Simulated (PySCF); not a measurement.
**CH₆O₃Si: NMR shifts at several levels of theory**

Aim: compute the NMR shifts of CH₆O₃Si (`CO[SiH](O)O`) at several levels, and see how far they spread and what each costs.

Computed with PySCF 2.14.0, with density-fitted response routines of our own, on a single molecule in the gas phase. Atoms count from 0, in the outputs and in this text.

**1. The molecule as given**

11 atoms, charge 0, multiplicity 1; geometry from: GFN2-xTB. The atoms were then displaced at random by about 0.01 Å, so the start is not that level's minimum.

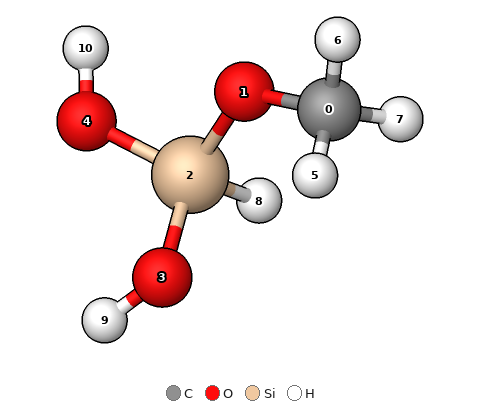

The starting geometry (carbon grey, oxygen red, silicon light orange, hydrogen white), atoms numbered; sticks join atoms by distance.

**2. Relaxing the molecule at PBE0-D3(BJ)/def2-SVP**

What the job is given:

```
{"job": {"xc": "PBE0", "basis": "def2-SVP", "d3": "d3bj", "grid": 1, "shake": 0.01, "kind": "geom"}, "charge": 0, "multiplicity": 1}
C      1.791670     0.225470     0.167540
O      0.433360     0.653960     0.252640
Si    -0.869440    -0.047200    -0.436590
O     -0.856000    -1.619960    -0.052400
O     -2.161730     0.669030     0.191090
H      1.868540    -0.798940     0.421590
H      2.364650     0.854040     0.858480
H      2.164130     0.405550    -0.856260
H     -0.827450     0.108100    -1.860610
H     -1.725190    -2.085210    -0.040410
H     -2.144430     1.609340     0.379190
```

Run with:

```bash
$ OMP_NUM_THREADS=1 python probes_run.py task.json out
```

The driver reads the jobs from task.json and runs them one after another.

Standard output:

```text
step   0  E = -556.29189452  max force = 0.039185
step   1  E = -556.29780226  max force = 0.007969
step   2  E = -556.29805103  max force = 0.001259
step   3  E = -556.29809300  max force = 0.001277
step   4  E = -556.29811767  max force = 0.001258
step   5  E = -556.29813592  max force = 0.000650
step   6  E = -556.29816588  max force = 0.001585
step   7  E = -556.29824992  max force = 0.004272
step   8  E = -556.29840095  max force = 0.005580
step   9  E = -556.29324064  max force = 0.015071
step  10  E = -556.29827204  max force = 0.010064
step  11  E = -556.29904020  max force = 0.006546
step  12  E = -556.29929733  max force = 0.004578
step  13  E = -556.29970289  max force = 0.003063
step  14  E = -556.29982733  max force = 0.003043
step  15  E = -556.30001487  max force = 0.002063
step  16  E = -556.30009491  max force = 0.000975
step  17  E = -556.30012037  max force = 0.000962
step  18  E = -556.30014485  max force = 0.001061
step  19  E = -556.30017508  max force = 0.000877
step  20  E = -556.30020229  max force = 0.001043
step  21  E = -556.30023639  max force = 0.001266
step  22  E = -556.30027141  max force = 0.001055
step  23  E = -556.30029853  max force = 0.001053
step  24  E = -556.30031317  max force = 0.000557
step  25  E = -556.30032216  max force = 0.000448
optimisation converged
```

Run time: 96 s. Hardware: 1 thread of Arm Neoverse V1, shared host; peak memory 0.43 GiB.

Step by step: (the energy doesn't fall at every step)

```csv
step,energy from step 0 (eV),largest force component (eV/Å)
0,0.0000,2.0150
1,-0.1608,0.4098
2,-0.1675,0.0647
3,-0.1687,0.0657
4,-0.1693,0.0647
5,-0.1698,0.0334
6,-0.1707,0.0815
7,-0.1729,0.2197
8,-0.1770,0.2869
9,-0.0366,0.7750
10,-0.1735,0.5175
11,-0.1944,0.3366
12,-0.2014,0.2354
13,-0.2125,0.1575
14,-0.2159,0.1565
15,-0.2210,0.1061
16,-0.2231,0.0501
17,-0.2238,0.0495
18,-0.2245,0.0546
19,-0.2253,0.0451
20,-0.2261,0.0536
21,-0.2270,0.0651
22,-0.2279,0.0543
23,-0.2287,0.0541
24,-0.2291,0.0286
25,-0.2293,0.0230
```

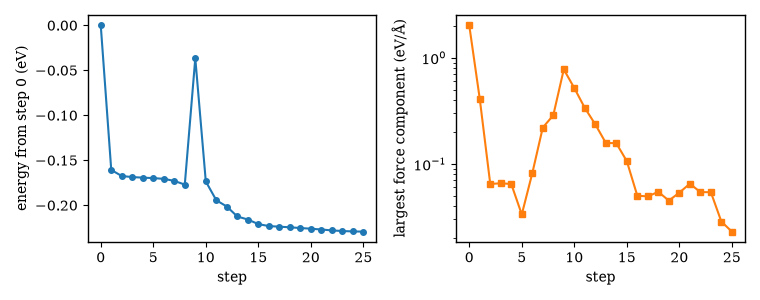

Energy and force, step by step.

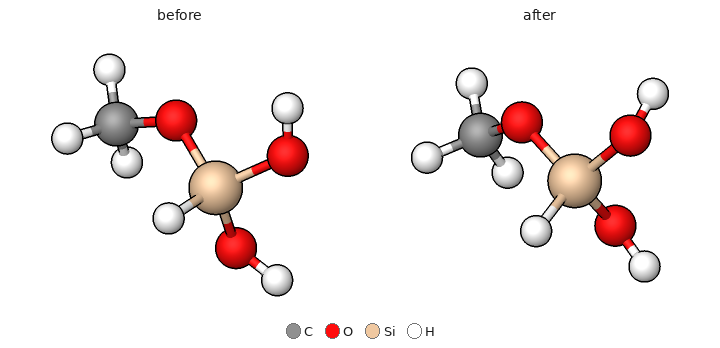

Before and after, at one scale.

Distances of close pairs at the start and the end, largest changes first:

```csv
bond,before (Å),after (Å),change (Å)
Si2–H8,1.433,1.482,+0.049
C0–H5,1.058,1.103,+0.045
Si2–O4,1.605,1.647,+0.042
Si2–O3,1.619,1.659,+0.040
O3–H9,0.986,0.961,-0.025
C0–O1,1.427,1.402,-0.025
O1–Si2,1.632,1.646,+0.014
C0–H6,1.096,1.101,+0.005
```

The next job starts from the end point, and lists it.

```csv
at the end point,value
point group (found at 0.08 Å tolerance),C1
"rotational constants (GHz, main isotopes)","6.432, 3.059, 2.304"
dipole moment (D),1.38
```

**3. Nuclear shieldings: HF/pcSseg-2**

What the job is given:

```
{"job": {"kind": "nmr", "xc": "HF", "basis": "pcSseg-2", "pop": false}, "charge": 0, "multiplicity": 1}
C      1.772227    -0.007076     0.126481
O      0.596812     0.733618    -0.061220
Si    -0.866545     0.142960    -0.529322
O     -1.028259    -1.292000     0.287251
O     -2.015190     1.260192    -0.149328
H      1.565347    -1.016140     0.521346
H      2.415991     0.521539     0.846552
H      2.334774    -0.109688    -0.818454
H     -0.999036    -0.064990    -1.991036
H     -1.784106    -1.840355     0.060346
H     -1.953702     1.646353     0.730027
```

Method: GIAO HF/pcSseg-2 NMR shielding, non-relativistic, gas phase.

Standard output:

```text
final grid: 88992 points
cycle   1  E = -555.0260081073  dE =  5.017e-01  |g| = 8.177e-01  |ddm| = 2.248e+00
cycle   2  E = -555.1227414415  dE = -9.673e-02  |g| = 4.715e-01  |ddm| = 5.642e-01
cycle   3  E = -555.1588790592  dE = -3.614e-02  |g| = 6.043e-02  |ddm| = 2.107e-01
cycle   4  E = -555.1598855302  dE = -1.006e-03  |g| = 1.173e-02  |ddm| = 5.774e-02
cycle   5  E = -555.1599310002  dE = -4.547e-05  |g| = 3.359e-03  |ddm| = 1.363e-02
cycle   6  E = -555.1599341451  dE = -3.145e-06  |g| = 1.138e-03  |ddm| = 3.505e-03
cycle   7  E = -555.1599345168  dE = -3.718e-07  |g| = 3.249e-04  |ddm| = 1.181e-03
cycle   8  E = -555.1599345536  dE = -3.677e-08  |g| = 1.010e-04  |ddm| = 3.518e-04
cycle   9  E = -555.1599345583  dE = -4.722e-09  |g| = 2.180e-05  |ddm| = 1.385e-04
cycle  10  E = -555.1599345586  dE = -2.508e-10  |g| = 6.269e-06  |ddm| = 2.866e-05
converged SCF energy = -555.1599345586

GIAO shielding tensors (ppm)
atom      isotropic    diamagn.    paramagn.     s11        s22        s33       span
  0 C      143.105     233.759     -90.655    119.252    121.352    188.710     69.458
  1 O      324.466     394.038     -69.572    276.252    329.712    367.435     91.183
  2 Si     442.609     872.378    -429.770    432.682    437.911    457.232     24.550
  3 O      280.756     389.897    -109.142    255.338    268.998    317.930     62.592
  4 O      284.492     385.967    -101.476    248.306    271.356    333.814     85.508
  5 H       28.010      29.524      -1.515     23.162     27.641     33.227     10.065
  6 H       28.279      28.307      -0.028     24.094     26.061     34.682     10.588
  7 H       28.383      28.417      -0.034     24.272     26.022     34.855     10.583
  8 H       27.544      29.144      -1.600     24.379     24.835     33.419      9.040
  9 H       29.634      31.141      -1.507     21.994     23.396     43.512     21.518
 10 H       29.578      31.590      -2.012     21.727     24.257     42.751     21.024
```

Wall time 18 s (1 thread of Arm Neoverse V1, shared host); peak memory 1 GiB.

Shifts follow as δ = σ(reference) − σ, with reference shieldings (ppm) from runs at the same level and on the same kind of geometry: 1H TMS 31.68, 13C TMS 191.5, 29Si TMS 383.0, 17O H2O 326.3. The references are single molecules in the gas phase, so shifts against H2O, NH3, PH3, H3PO4 or CFCl3 are not on the usual liquid scales and can be off by tens of ppm. Atoms listed in one row are averaged.

```csv
atoms,environment,σ (ppm),δ (ppm)
C0,methyl carbon bonded to O,143.1,48.4
H8,hydrogen on a silicon bonded to 3 O,27.54,4.14
"H5, H6, H7",hydrogen on a methyl carbon bonded to O,28.22,3.46
"H9, H10",hydrogen on an oxygen bonded to Si,29.61,2.08
"O3, O4","oxygen bonded to Si, H",282.6,43.7
O1,"oxygen bonded to C, Si",324.5,1.9
Si2,"silicon bonded to 3 O, H",442.6,-59.6
```

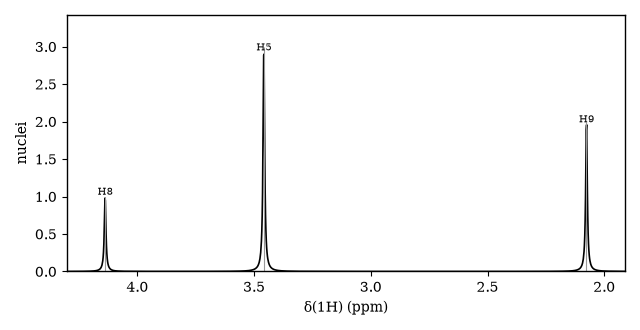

1H lines at the computed shifts, without couplings. Lines are broadened to a width of 0.01 ppm (Lorentzian).

**4. Nuclear shieldings: LDA/pcSseg-2**

The job, as its differences from that of step 3:

```diff
@@ -1,2 +1,2 @@
-{"job": {"kind": "nmr", "xc": "HF", "basis": "pcSseg-2", "pop": false}, "charge": 0, "multiplicity": 1}
+{"job": {"kind": "nmr", "xc": "LDA", "basis": "pcSseg-2", "pop": false}, "charge": 0, "multiplicity": 1}
 C      1.772227    -0.007076     0.126481
```

Level: GIAO LDA/pcSseg-2 NMR shielding, non-relativistic, gas phase.

Standard output:

```text
coarse grid: 9688 points
cycle   1  E = -553.7171795636  dE =  6.437e-01  |g| = 1.349e+00  |ddm| = 2.371e+00
cycle   2  E = -552.4589641802  dE =  1.258e+00  |g| = 2.859e+00  |ddm| = 2.784e+00
cycle   3  E = -554.0234634348  dE = -1.564e+00  |g| = 1.857e-01  |ddm| = 2.324e+00
cycle   4  E = -554.0280634995  dE = -4.600e-03  |g| = 1.274e-01  |ddm| = 1.900e-01
cycle   5  E = -554.0306480097  dE = -2.585e-03  |g| = 4.833e-02  |ddm| = 7.559e-02
cycle   6  E = -554.0310277212  dE = -3.797e-04  |g| = 1.252e-02  |ddm| = 3.125e-02
cycle   7  E = -554.0310620760  dE = -3.435e-05  |g| = 2.687e-03  |ddm| = 8.878e-03
cycle   8  E = -554.0310634559  dE = -1.380e-06  |g| = 7.285e-04  |ddm| = 2.079e-03
final grid: 88992 points
cycle   9  E = -554.0155314793  dE = -9.145e-05  |g| = 5.664e-03  |ddm| = 2.454e-02
cycle  10  E = -554.0155209802  dE =  1.050e-05  |g| = 9.467e-03  |ddm| = 7.237e-03
cycle  11  E = -554.0155366014  dE = -1.562e-05  |g| = 1.506e-03  |ddm| = 5.027e-03
cycle  12  E = -554.0155369567  dE = -3.553e-07  |g| = 4.641e-04  |ddm| = 1.118e-03
cycle  13  E = -554.0155370010  dE = -4.432e-08  |g| = 1.526e-04  |ddm| = 3.596e-04
cycle  14  E = -554.0155370050  dE = -3.955e-09  |g| = 3.951e-05  |ddm| = 1.050e-04
cycle  15  E = -554.0155370052  dE = -2.415e-10  |g| = 1.109e-05  |ddm| = 2.311e-05
converged SCF energy = -554.0155370052

GIAO shielding tensors (ppm)
atom      isotropic    diamagn.    paramagn.     s11        s22        s33       span
  0 C      125.755     239.392    -113.638     94.570     98.124    184.570     90.000
  1 O      284.096     392.849    -108.753    221.390    292.658    338.240    116.851
  2 Si     354.477     877.097    -522.620    330.753    351.198    381.481     50.728
  3 O      245.331     387.780    -142.449    195.255    239.657    301.082    105.827
  4 O      251.746     385.321    -133.575    203.633    240.270    311.333    107.700
  5 H       26.625      29.025      -2.401     22.109     25.628     32.137     10.028
  6 H       27.066      28.255      -1.189     23.102     24.818     33.279     10.177
  7 H       27.035      28.170      -1.135     22.991     24.548     33.566     10.574
  8 H       25.529      28.329      -2.800     22.497     22.878     31.211      8.714
  9 H       28.803      30.993      -2.190     22.475     23.107     40.827     18.352
 10 H       28.907      31.666      -2.759     22.060     23.918     40.743     18.683
```

Run time: 35 s. Hardware: 1 thread of Arm Neoverse V1, shared host; peak memory 0.88 GiB.

In short: δ C0 54.5, O3 85.8, O1 50.3, Si2 -51.4, H8 5.24, H5 3.86 ppm (means over like atoms).

**5. NMR shieldings: PBE/pcSseg-2**

The job, as its differences from that of step 4:

```diff
@@ -1,2 +1,2 @@
-{"job": {"kind": "nmr", "xc": "LDA", "basis": "pcSseg-2", "pop": false}, "charge": 0, "multiplicity": 1}
+{"job": {"kind": "nmr", "xc": "PBE", "basis": "pcSseg-2", "pop": false}, "charge": 0, "multiplicity": 1}
 C      1.772227    -0.007076     0.126481
```

Level: GIAO PBE/pcSseg-2 NMR shielding, non-relativistic, gas phase.

Standard output:

```text
coarse grid: 9688 points
cycle   1  E = -556.4096187295  dE =  6.464e-01  |g| = 1.340e+00  |ddm| = 2.335e+00
cycle   2  E = -555.2208174035  dE =  1.189e+00  |g| = 2.780e+00  |ddm| = 2.791e+00
cycle   3  E = -556.7135219833  dE = -1.493e+00  |g| = 1.751e-01  |ddm| = 2.332e+00
cycle   4  E = -556.7178767631  dE = -4.355e-03  |g| = 1.172e-01  |ddm| = 1.902e-01
cycle   5  E = -556.7201090335  dE = -2.232e-03  |g| = 4.467e-02  |ddm| = 7.120e-02
cycle   6  E = -556.7204433997  dE = -3.344e-04  |g| = 1.070e-02  |ddm| = 2.836e-02
cycle   7  E = -556.7204683753  dE = -2.498e-05  |g| = 2.426e-03  |ddm| = 7.820e-03
cycle   8  E = -556.7204695635  dE = -1.188e-06  |g| = 5.473e-04  |ddm| = 1.873e-03
final grid: 88992 points
cycle   9  E = -556.7123381729  dE = -1.060e-04  |g| = 1.293e-02  |ddm| = 2.953e-02
cycle  10  E = -556.7122680762  dE =  7.010e-05  |g| = 2.368e-02  |ddm| = 1.667e-02
cycle  11  E = -556.7123670056  dE = -9.893e-05  |g| = 2.255e-03  |ddm| = 1.149e-02
cycle  12  E = -556.7123679915  dE = -9.859e-07  |g| = 6.800e-04  |ddm| = 1.906e-03
cycle  13  E = -556.7123680800  dE = -8.844e-08  |g| = 2.565e-04  |ddm| = 4.964e-04
cycle  14  E = -556.7123680907  dE = -1.078e-08  |g| = 6.798e-05  |ddm| = 1.540e-04
cycle  15  E = -556.7123680915  dE = -7.672e-10  |g| = 1.770e-05  |ddm| = 4.823e-05
converged SCF energy = -556.7123680915

GIAO shielding tensors (ppm)
atom      isotropic    diamagn.    paramagn.     s11        s22        s33       span
  0 C      124.814     238.696    -113.882     95.153     98.252    181.036     85.883
  1 O      283.648     393.016    -109.369    227.937    289.891    333.115    105.178
  2 Si     377.869     876.780    -498.910    354.372    375.492    403.743     49.372
  3 O      249.506     387.551    -138.046    204.638    243.111    300.768     96.130
  4 O      255.905     384.817    -128.912    212.015    242.902    312.799    100.785
  5 H       27.090      29.490      -2.400     22.627     26.085     32.559      9.932
  6 H       27.534      28.397      -0.863     23.634     25.298     33.669     10.035
  7 H       27.482      28.383      -0.901     23.527     25.002     33.917     10.390
  8 H       26.174      28.997      -2.823     23.154     23.530     31.837      8.684
  9 H       29.500      31.404      -1.904     23.209     23.881     41.410     18.200
 10 H       29.579      32.166      -2.587     22.767     24.697     41.275     18.508
```

It took 41 s on 1 thread of Arm Neoverse V1, shared host; peak memory 0.82 GiB.

Key values: δ C0 54.6, O3 75.2, O1 44.2, Si2 -54.4, H8 5.00, H5 3.81 ppm (means over like atoms).

**6. NMR shieldings: BLYP/pcSseg-2**

The job, as its differences from that of step 5:

```diff
@@ -1,2 +1,2 @@
-{"job": {"kind": "nmr", "xc": "PBE", "basis": "pcSseg-2", "pop": false}, "charge": 0, "multiplicity": 1}
+{"job": {"kind": "nmr", "xc": "BLYP", "basis": "pcSseg-2", "pop": false}, "charge": 0, "multiplicity": 1}
 C      1.772227    -0.007076     0.126481
```

Method: GIAO BLYP/pcSseg-2 NMR shielding, non-relativistic, gas phase.

Standard output:

```text
coarse grid: 9688 points
cycle   1  E = -556.7501095554  dE =  6.817e-01  |g| = 1.453e+00  |ddm| = 2.332e+00
cycle   2  E = -555.2423066369  dE =  1.508e+00  |g| = 3.088e+00  |ddm| = 3.207e+00
cycle   3  E = -557.0999113796  dE = -1.858e+00  |g| = 1.990e-01  |ddm| = 2.760e+00
cycle   4  E = -557.1054483025  dE = -5.537e-03  |g| = 1.380e-01  |ddm| = 2.279e-01
cycle   5  E = -557.1085367496  dE = -3.088e-03  |g| = 5.240e-02  |ddm| = 8.496e-02
cycle   6  E = -557.1089935076  dE = -4.568e-04  |g| = 1.206e-02  |ddm| = 3.289e-02
cycle   7  E = -557.1090248565  dE = -3.135e-05  |g| = 2.951e-03  |ddm| = 8.902e-03
cycle   8  E = -557.1090266526  dE = -1.796e-06  |g| = 5.059e-04  |ddm| = 2.219e-03
final grid: 88992 points
cycle   9  E = -557.1024642408  dE = -1.031e-04  |g| = 6.507e-03  |ddm| = 3.008e-02
cycle  10  E = -557.1024545295  dE =  9.711e-06  |g| = 9.297e-03  |ddm| = 8.677e-03
cycle  11  E = -557.1024725530  dE = -1.802e-05  |g| = 1.568e-03  |ddm| = 5.145e-03
cycle  12  E = -557.1024728869  dE = -3.339e-07  |g| = 7.269e-04  |ddm| = 1.274e-03
cycle  13  E = -557.1024729850  dE = -9.811e-08  |g| = 1.569e-04  |ddm| = 4.960e-04
cycle  14  E = -557.1024729898  dE = -4.835e-09  |g| = 2.981e-05  |ddm| = 1.331e-04
cycle  15  E = -557.1024729900  dE = -1.414e-10  |g| = 1.488e-05  |ddm| = 2.607e-05
converged SCF energy = -557.1024729900

GIAO shielding tensors (ppm)
atom      isotropic    diamagn.    paramagn.     s11        s22        s33       span
  0 C      120.172     236.117    -115.944     90.601     93.484    176.432     85.831
  1 O      280.045     393.356    -113.311    225.557    285.247    329.331    103.773
  2 Si     373.900     875.917    -502.017    350.844    371.122    399.735     48.892
  3 O      248.417     387.138    -138.720    204.872    240.883    299.497     94.625
  4 O      254.737     384.509    -129.772    211.620    239.663    312.927    101.306
  5 H       27.247      29.366      -2.119     22.886     26.195     32.662      9.776
  6 H       27.681      28.657      -0.977     23.847     25.481     33.714      9.866
  7 H       27.636      28.577      -0.941     23.753     25.168     33.986     10.233
  8 H       26.481      29.133      -2.651     23.473     23.852     32.119      8.647
  9 H       29.739      31.655      -1.916     23.534     24.185     41.499     17.964
 10 H       29.812      32.413      -2.601     23.091     25.003     41.343     18.252
```

Wall time 41 s (1 thread of Arm Neoverse V1, shared host); peak memory 0.82 GiB.

Key values: δ C0 54.8, O3 73.6, O1 45.1, Si2 -64.2, H8 4.89, H5 3.85 ppm (means over like atoms).

**7. NMR shieldings: BP86/pcSseg-2**

The job, as its differences from that of step 6:

```diff
@@ -1,2 +1,2 @@
-{"job": {"kind": "nmr", "xc": "BLYP", "basis": "pcSseg-2", "pop": false}, "charge": 0, "multiplicity": 1}
+{"job": {"kind": "nmr", "xc": "BP86", "basis": "pcSseg-2", "pop": false}, "charge": 0, "multiplicity": 1}
 C      1.772227    -0.007076     0.126481
```

Method: GIAO BP86/pcSseg-2 NMR shielding, non-relativistic, gas phase.

Standard output:

```text
coarse grid: 9688 points
cycle   1  E = -556.8754149809  dE =  6.502e-01  |g| = 1.354e+00  |ddm| = 2.331e+00
cycle   2  E = -555.7178300305  dE =  1.158e+00  |g| = 2.767e+00  |ddm| = 2.650e+00
cycle   3  E = -557.1839280140  dE = -1.466e+00  |g| = 1.760e-01  |ddm| = 2.191e+00
cycle   4  E = -557.1884161093  dE = -4.488e-03  |g| = 1.180e-01  |ddm| = 1.845e-01
cycle   5  E = -557.1906534708  dE = -2.237e-03  |g| = 4.374e-02  |ddm| = 7.133e-02
cycle   6  E = -557.1909765993  dE = -3.231e-04  |g| = 1.005e-02  |ddm| = 2.779e-02
cycle   7  E = -557.1909986038  dE = -2.200e-05  |g| = 2.709e-03  |ddm| = 7.419e-03
cycle   8  E = -557.1910000405  dE = -1.437e-06  |g| = 5.996e-04  |ddm| = 1.955e-03
final grid: 88992 points
cycle   9  E = -557.1871360662  dE = -1.057e-04  |g| = 6.524e-03  |ddm| = 2.813e-02
cycle  10  E = -557.1871223155  dE =  1.375e-05  |g| = 1.071e-02  |ddm| = 7.761e-03
cycle  11  E = -557.1871426539  dE = -2.034e-05  |g| = 1.659e-03  |ddm| = 5.375e-03
cycle  12  E = -557.1871430601  dE = -4.062e-07  |g| = 6.721e-04  |ddm| = 1.388e-03
cycle  13  E = -557.1871431611  dE = -1.010e-07  |g| = 1.542e-04  |ddm| = 4.562e-04
cycle  14  E = -557.1871431647  dE = -3.623e-09  |g| = 5.817e-05  |ddm| = 1.060e-04
cycle  15  E = -557.1871431652  dE = -5.325e-10  |g| = 1.613e-05  |ddm| = 3.393e-05
converged SCF energy = -557.1871431652

GIAO shielding tensors (ppm)
atom      isotropic    diamagn.    paramagn.     s11        s22        s33       span
  0 C      124.418     238.654    -114.235     95.013     98.158    180.085     85.072
  1 O      284.109     392.714    -108.605    228.791    289.927    333.610    104.819
  2 Si     378.036     876.713    -498.677    354.649    375.786    403.672     49.024
  3 O      250.003     387.715    -137.712    206.622    243.335    300.053     93.431
  4 O      256.197     384.711    -128.514    212.737    243.400    312.455     99.718
  5 H       27.145      29.545      -2.400     22.672     26.153     32.611      9.939
  6 H       27.605      28.453      -0.848     23.725     25.366     33.725      9.999
  7 H       27.546      28.453      -0.907     23.609     25.067     33.962     10.353
  8 H       26.232      29.007      -2.775     23.208     23.591     31.896      8.688
  9 H       29.569      31.420      -1.851     23.257     23.964     41.487     18.231
 10 H       29.643      32.096      -2.453     22.823     24.794     41.313     18.490
```

Run time: 41 s. Hardware: 1 thread of Arm Neoverse V1, shared host; peak memory 0.82 GiB.

Key values: δ C0 54.8, O3 73.0, O1 42.0, Si2 -56.0, H8 5.00, H5 3.80 ppm (means over like atoms).

[end of part 1 of 2]
